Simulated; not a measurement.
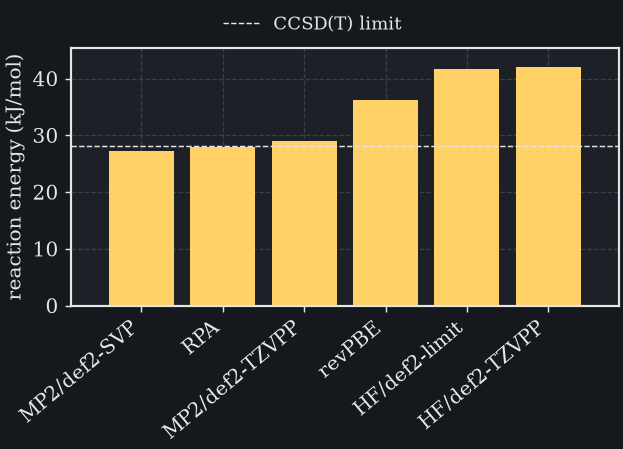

Electronic reaction energy of CH₆BNSi ([SiH3]N1BC1) + CH₈BNSi (BN[SiH2]C) → CH₁₀BNSi₂ (BN([SiH3])[SiH2]C) + CH₄BN (B1CN1) (SMILES in brackets) at several levels (functionals in def2-TZVPP unless a basis is named), isolated molecules at PBE0-D4 triple-zeta geometries, minima by their frequencies, no zero-point or thermal terms. The line is frozen-core CCSD(T) at the basis limit (MP2 extrapolated from triple and quadruple zeta, plus CCSD(T) less MP2 in a smaller set). RPA holds a correlation term that converges slowly with the basis, so part of the distance to the limit is basis error. The distance of MP2/def2-SVP and MP2/def2-TZVPP to the limit includes basis error.

> What range do the values span, the line included?

From 27.3 kJ/mol (MP2/def2-SVP) to 42.0 kJ/mol (HF/def2-TZVPP).

> Give the values.

```csv
level,kJ/mol,less CCSD(T) limit
MP2/def2-SVP,27.3,−0.9
RPA,27.9,−0.3
MP2/def2-TZVPP,29.0,0.8
revPBE,36.2,8.0
HF/def2-limit,41.6,13.4
HF/def2-TZVPP,42.0,13.8
CCSD(T) limit,28.2,0.0
```

Caveats: one conformer of each flexible molecule.
